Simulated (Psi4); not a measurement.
## Run report: BSiH5, excited-state calculation

- system: BSiH5, SMILES B[SiH3]
- method: TDDFT (PBE0)/6-31G*, RKS (Psi4 1.11)

The geometry comes from this level: PBE0-D4/def2-TZVP.

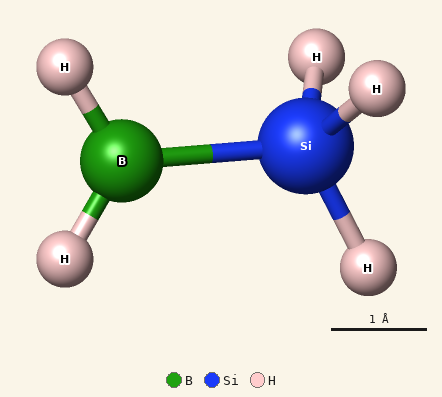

Fig. 1: The structure (ball-and-stick view, seen at a tilt). Bond lengths as drawn: B–H 1.19 to 1.20 Å, B–Si 2.01 Å and H–Si 1.49 Å.

**Input file (job.dat)**
```python
memory 1600 mb

molecule molecule1 {
  0 1
  B     -0.08163617    -2.24688436     0.38607105
  Si     0.16837460     1.48400193    -0.28062433
  H     -2.12783162    -3.19477099     0.54820955
  H      1.71284776    -3.59520395     0.63381414
  H     -1.16407129     2.06622654    -2.69701713
  H     -1.17843321     2.86614761     1.77558667
  H      2.78640117     2.49217081    -0.45258941
  units au
  symmetry c1
}

set {
  basis 6-31G*
  reference rks
  puream true
  scf_type pk
  dft_radial_points 99
  dft_spherical_points 590
  save_jk true
}

from psi4.driver.procrouting.response.scf_response import tdscf_excitations
e_tot, wfn = energy('pbe0', return_wfn=True)
states = tdscf_excitations(wfn, states=1, tda=False)
```

Run on 1 thread of Intel Xeon @ 2.90GHz (Ice Lake), 16 GiB of memory available, shared host.

Launched with:
```bash
psi4 -n 1 job.dat job.out
```

**Output**
```
Psi4 1.11 release

   => Loading Basis Set <=

    Name: 6-31G*
    Role: ORBITAL
    Keyword: BASIS

         ---------------------------------------------------------
                                   SCF
                              RKS Reference
                        1 Threads,   1525 MiB Core
         ---------------------------------------------------------

  ==> Geometry <==

    Molecular point group: c1
    Full point group: C1

    Geometry (in Bohr), charge = 0, multiplicity = 1:

       Center              X                  Y                   Z               Mass
    ------------   -----------------  -----------------  -----------------  -----------------
         B           -0.168881012543    -2.642581604972     0.472251628516    11.009305360000
         SI           0.081129757457     1.088304685028    -0.194443751484    27.976926534650
         H           -2.215076462543    -3.590468234972     0.634390128516     1.007825032230
         H            1.625602917457    -3.990901194972     0.719994718516     1.007825032230
         H           -1.251316132543     1.670529295028    -2.610836551484     1.007825032230
         H           -1.265678052543     2.470450365028     1.861767248516     1.007825032230
         H            2.699156327457     2.096473565028    -0.366408831484     1.007825032230

  Running in c1 symmetry.

  Rotational constants: A =      2.11955  B =      0.35826  C =      0.34276 [cm^-1]
  Rotational constants: A =  63542.50969  B =  10740.23287  C =  10275.70418 [MHz]
  Nuclear repulsion =   47.564448940982651

  Charge       = 0
  Multiplicity = 1
  Electrons    = 24
  Nalpha       = 12
  Nbeta        = 12

  ==> Algorithm <==

  SCF Algorithm Type is PK.
  DIIS enabled.
  MOM disabled.
  Fractional occupation disabled.
  Guess Type is SAD.
  Energy threshold   = 1.00e-06
  Density threshold  = 1.00e-06
  Integral threshold = 1.00e-12

  ==> Primary Basis <==

  Basis Set: 6-31G*
    Blend: 6-31G*
    Number of shells: 24
    Number of basis functions: 42
    Number of Cartesian functions: 44
    Spherical Harmonics?: true
    Max angular momentum: 2

  ==> DFT Potential <==

   => LibXC <=

    Version 7.1.2

   => Composite Functional: PBE0 <=

    PBE0 Hyb-GGA Exchange-Correlation Functional

    Deriv               =              1
    GGA                 =           TRUE
    Meta                =          FALSE

    Exchange Hybrid     =           TRUE
    MP2 Hybrid          =          FALSE

   => Exchange Functionals <=

    0.7500   Perdew, Burke & Ernzerhof

   => Exact (HF) Exchange <=

    0.2500               HF

   => Correlation Functionals <=

    1.0000   Perdew, Burke & Ernzerhof

   => LibXC Density Thresholds  <==

    XC_HYB_GGA_XC_PBEH:  1.00E-15

   => Molecular Quadrature <=

    Radial Scheme          =       TREUTLER
    Pruning Scheme         =           NONE
    Nuclear Scheme         =       TREUTLER

    Blocking Scheme        =         OCTREE
    BS radius alpha        =              1
    Pruning alpha          =              1
    Radial Points          =             99
    Spherical Points       =            590
    Total Points           =         390184
    Total Blocks           =           2820
    Max Points             =            256
    Max Functions          =             42
    Weights Tolerance      =       1.00E-15

  ==> Integral Setup <==

  Using in-core PK algorithm.
   Calculation information:
      Number of atoms:                   7
      Number of AO shells:              24
      Number of primitives:             62
      Number of atomic orbitals:        44
      Number of basis functions:        42

      Integral cutoff                 1.00e-12
      Number of threads:                 1

  Performing in-core PK
  Using 816312 doubles for integral storage.
  We computed 44713 shell quartets total.
  Whereas there are 45150 unique shell quartets.

  ==> DiskJK: Disk-Based J/K Matrices <==

    J tasked:                  Yes
    K tasked:                  Yes
    wK tasked:                  No
    Memory [MiB]:              705
    Schwarz Cutoff:          1E-12

  Cached 100.0% of DFT collocation blocks in 0.429 [GiB].

  Minimum eigenvalue in the overlap matrix is 1.2640800735E-02.
  Reciprocal condition number of the overlap matrix is 3.0761332805E-03.
    Using symmetric orthogonalization.

  ==> Pre-Iterations <==

  SCF Guess: Superposition of Atomic Densities via on-the-fly atomic UHF (no occupation information).

   -------------------------
    Irrep   Nso     Nmo
   -------------------------
     A         42      42
   -------------------------
    Total      42      42
   -------------------------

  ==> Iterations <==

                        Total Energy        Delta E     RMS |[F,P]|

   @RKS iter SAD:  -316.48413949834895   -3.16484e+02   0.00000e+00
   @RKS iter   1:  -317.06257624102858   -5.78437e-01   5.09761e-03 DIIS/ADIIS
   @RKS iter   2:  -317.08570893894779   -2.31327e-02   3.47800e-03 DIIS/ADIIS
   @RKS iter   3:  -317.10277400403390   -1.70651e-02   3.00203e-04 DIIS/ADIIS
   @RKS iter   4:  -317.10290038556047   -1.26382e-04   7.66960e-05 DIIS
   @RKS iter   5:  -317.10290896278758   -8.57723e-06   1.45879e-05 DIIS
   @RKS iter   6:  -317.10290925766759   -2.94880e-07   1.33083e-06 DIIS
   @RKS iter   7:  -317.10290926136094   -3.69334e-09   1.68912e-07 DIIS
  Energy and wave function converged.

  ==> Post-Iterations <==

   Electrons on quadrature grid:
      Ntotal   =   23.9999999028 ; deviation = -9.719e-08

    Orbital Energies [Eh]
    ---------------------

    Doubly Occupied:

       1A    -66.222001     2A     -6.803213     3A     -5.313187
       4A     -3.646396     5A     -3.646111     6A     -3.645053
       7A     -0.572844     8A     -0.493805     9A     -0.380231
      10A     -0.358499    11A     -0.341381    12A     -0.307888

    Virtual:

      13A     -0.081023    14A      0.060047    15A      0.069237
      16A      0.095404    17A      0.148834    18A      0.168956
      19A      0.190514    20A      0.243577    21A      0.247164
      22A      0.278410    23A      0.304835    24A      0.409163
      25A      0.440068    26A      0.479386    27A      0.597326
      28A      0.689422    29A      0.692227    30A      0.709003
      31A      0.736077    32A      0.832667    33A      0.931330
      34A      0.942755    35A      1.073830    36A      1.147668
      37A      1.182752    38A      1.265360    39A      1.369758
      40A      1.626506    41A      1.723117    42A      1.814263

    Final Occupation by Irrep:
              A
    DOCC [    12 ]
    NA   [    12 ]
    NB   [    12 ]

  @RKS Final Energy:  -317.10290926136094

   => Energetics <=

    Nuclear Repulsion Energy =             47.5644489409826505
    One-Electron Energy =                -531.5794308364809240
    Two-Electron Energy =                 187.0484854287780649
    DFT Exchange-Correlation Energy =     -20.1364127946407194
    Empirical Dispersion Energy =           0.0000000000000000
    VV10 Nonlocal Energy =                  0.0000000000000000
    Total Energy =                       -317.1029092613609350

Computation Completed

Properties will be evaluated at   0.000000,   0.000000,   0.000000 [a0]

Properties computed using the SCF density matrix

 Multipole Moments:

 ------------------------------------------------------------------------------------
     Multipole            Electronic (a.u.)      Nuclear  (a.u.)        Total (a.u.)
 ------------------------------------------------------------------------------------

 L = 1.  Multiply by 2.5417464519 to convert [e a0] to [Debye]
 Dipole X            :          0.1124183           -0.1158999           -0.0034816
 Dipole Y            :         -0.8465649            0.6794414           -0.1671235
 Dipole Z            :          0.1520245           -0.1220477            0.0299769
 Magnitude           :                                                    0.1698264

 ------------------------------------------------------------------------------------

	total time  =          6 seconds =       0.10 minutes

******************************************************************************************
**********                               WARNING                                **********
**********       The names of excited state variables changed between 1.5       **********
**********     and 1.6. For a quick solution, remove the symmetry specifier     **********
**********   from the variable name. For full details, see 'Notes on Psivars'   **********
**********                        in the documentation.                         **********
******************************************************************************************

         ---------------------------------------------------------
                         TDSCF excitation energies
         ---------------------------------------------------------

  ==> Options <==

     Residual threshold  : 1.0000e-04
     Initial guess       : denominators
     Reference           : RHF
     Solver type         : RPA (Hamiltonian)

  ==> Requested Excitations <==

      1 singlet states with A symmetry

  ==> Seeking the lowest 1 singlet states with A symmetry

                        Generalized Hamiltonian Solver

  ==> Options <==

    Max number of iterations        = 60
    Eigenvector tolerance           = 1.0000e-04
    Max number of expansion vectors = 200

  => Iterations <=
                              Max[D[value]]     Max[|R|]   # vectors
  HamiltonianSolver iter   1:   1.67718e-01  1.25801e-01      4
  HamiltonianSolver iter   2:   6.60716e-03  2.32352e-02      6
  HamiltonianSolver iter   3:   1.38872e-04  3.37445e-03      8
  HamiltonianSolver iter   4:   2.47445e-06  6.14989e-04     10
  HamiltonianSolver iter   5:   5.16694e-08  1.17958e-04     12
  HamiltonianSolver iter   6:   1.79919e-09  2.16543e-05     14      Converged

******************************************************************************************
**********                               WARNING                                **********
**********  Length-gauge rotatory strengths are **NOT** gauge-origin invariant  **********
******************************************************************************************

                                    Excitation Energy         Total Energy        Oscillator Strength             Rotatory Strength
     #   Sym: GS->ES (Trans)        au              eV              au          au (length)    au (velocity)    au (length)    au (velocity)
    ---- -------------------- --------------- --------------- --------------- --------------- --------------- --------------- ---------------
     1        A->A (1 A)       0.16097         4.38021        -316.94194       0.0047          0.0059          0.0000          0.0000

Contributing excitations and de-excitations
Only contributions with abs(coeff) > 1.00e-01 will be printed:

Excited State    1 (1 A):   0.16097 au   283.06 nm f = 0.0047
  Sums of squares: Xssq =  1.003208e+00; Yssq =  3.207757e-03; Xssq - Yssq =  1.000000e+00
     12a  ->  13a     0.992370 (98.480%)

******************************************************************************************
**********                               WARNING                                **********
**********       The names of excited state variables changed between 1.5       **********
**********     and 1.6. For a quick solution, remove the symmetry specifier     **********
**********   from the variable name. For full details, see 'Notes on Psivars'   **********
**********                        in the documentation.                         **********
******************************************************************************************

    Psi4 run time: 0:00:13.49
```

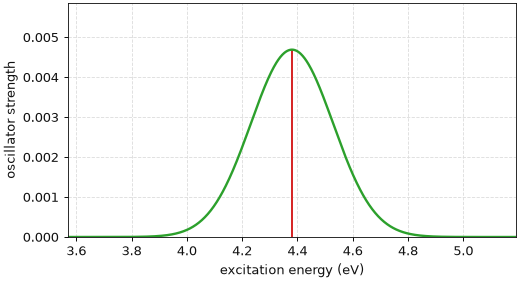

Fig. 2: Computed excitations as sticks (degenerate states added up, dark ones marked on the axis), with a Gaussian envelope of 0.35 eV full width at half maximum, scaled to the tallest. Of the 1 states the lowest lies at 4.38 eV (f = 0.005); the strongest line is at 4.38 eV, or 283 nm (f = 0.005).

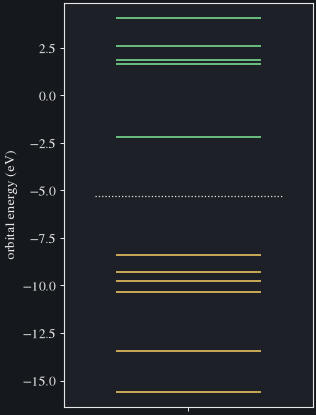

Fig. 3: Orbital energies near the frontier; the dotted line parts filled from empty levels, and levels within 0.02 eV of each other stand side by side. Highest filled −8.38 eV, lowest empty −2.20 eV, 6.18 eV apart.

**Key numbers**

| quantity | value |
| --- | --- |
| outcome | converged |
| total energy | −317.102909 hartree |
| basis functions | 42 |
| HOMO | −8.38 eV |
| LUMO | −2.20 eV |
| dipole moment | 0.43 D |
| lowest excitation | 4.38 eV |
| wall time | 15 s |
| peak memory | 0.69 GiB |
